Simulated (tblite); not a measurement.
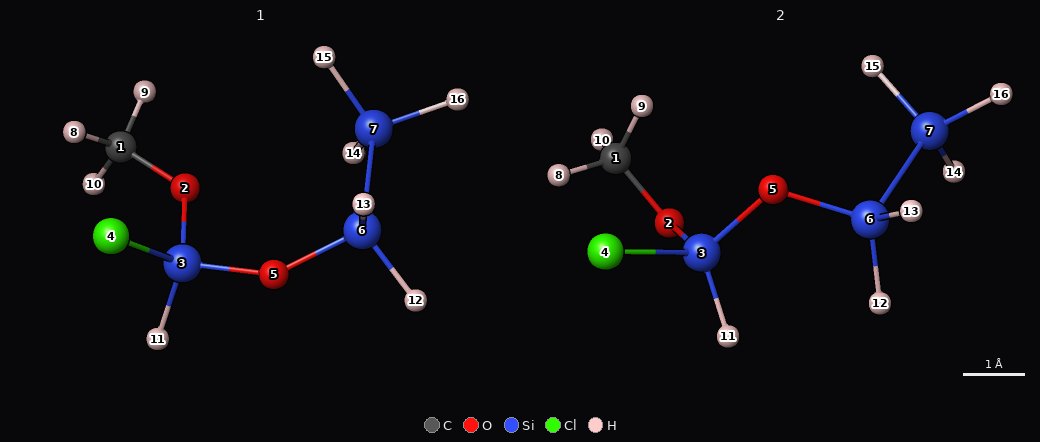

Two geometries of CH9ClO2Si3, drawn at one scale. One is the start of a relaxation, the other its converged end. Style: ball-and-stick. Shown from a free direction.

These are results of GFN2-xTB geometry optimisation, gas phase (tblite), not measurements. 

> Which of the two is the end point?

Structure 1 is the relaxed one. The atom that moves furthest after the best rigid fit is O5 (1.46 Å). Largest moves by element: O 1.46 Å, H 1.37 Å, Si 0.60 Å, Cl 0.53 Å, C 0.48 Å. Some distances before and after: Si3–O5 1.704 → 1.598 Å, O2–Si3 1.716 → 1.618 Å, Si3–Cl4 2.100 → 2.005 Å, Si6–Si7 2.240 → 2.303 Å. Bond angles that change, for instance: Si3–O5–Si6 115.8° → 145.2°, C1–O2–Si3 112.4° → 128.8°, O5–Si6–H12 114.7° → 99.9°. Among other motions, groups turn about O5–Si6 by about 135°, Si3–O5 by about 120°, C1–O2 by about 110°. Over 197 geometry steps the energy falls by 23.9 kcal/mol.

Time and hardware: the GFN2-xTB geometry optimisation behind this (16 atoms in its input) took 3.4 s of wall time on one thread of Intel Xeon Platinum 8259CL, with a peak memory of 0.18 GiB. The host was shared with other jobs.
